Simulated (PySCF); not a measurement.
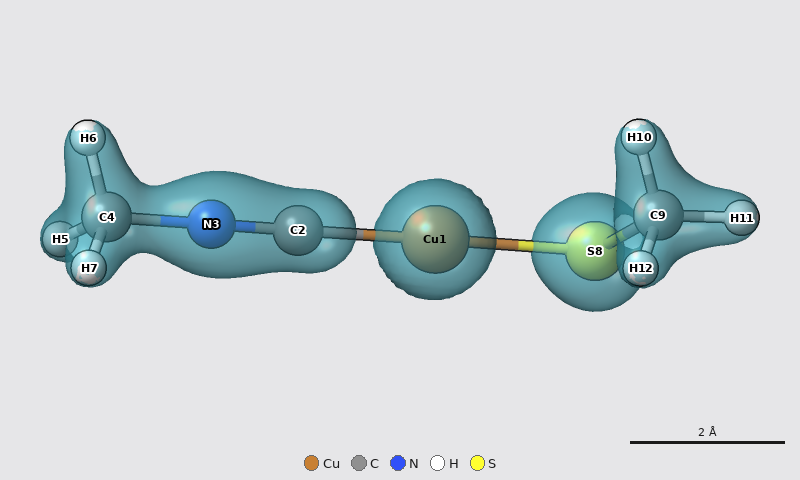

The picture shows: C₃H₆CuNS (Cu(CNMe)(SMe)). Isosurface of the electron density at 1 e/Å³ (cyan), seen from one side.

Geometry: PBE0-D3(BJ)/def2-SVP.

The calculation used wB97X-D/def2-SVPD, SCF density, gas phase (PySCF).

Input file:

```
{"job": {"kind": "uv", "xc": "wB97X-D", "basis": "def2-SVPD", "ip": false, "nstates": 15}, "charge": 0, "multiplicity": 1}
Cu     0.296062    -0.605182    -0.896833
C      0.296716    -0.633230     0.941307
N      0.286282    -0.634885     2.107915
C      0.276431    -0.633613     3.513427
H      0.736433    -1.558271     3.890922
H     -0.757876    -0.573029     3.882235
H      0.843022     0.229525     3.892142
S      0.320881    -0.629458    -3.048077
C     -0.427215     0.983692    -3.471953
H     -1.453540     1.083093    -3.087451
H     -0.472505     1.057679    -4.568996
H      0.170780     1.830939    -3.103648
```

Launched as:

```sh
OMP_NUM_THREADS=1 python probes_run.py task.json out
```

**How is the density connected at this value?**

At this value the surface falls into three separate pieces. It bridges the sampled C–N (1.17 Å) and C–S (1.83 Å) contacts, where the density stays above the isovalue. It is pinched off along the sampled C–Cu (1.84 Å) and Cu–S (2.15 Å) contacts. On the grid the lowest density along these lines, outside the cores, is 3 e/Å³ (C–N, 1.17 Å), 1.2 e/Å³ (C–S, 1.83 Å), 0.84 e/Å³ (C–Cu, 1.84 Å) and 0.63 e/Å³ (Cu–S, 2.15 Å).

The TDDFT wB97X-D/def2-SVPD run behind this (12 atoms in its input) took 55 s (wall time) on one thread of Arm Neoverse V1, with a peak memory of 0.92 GiB. The host was shared with other jobs.
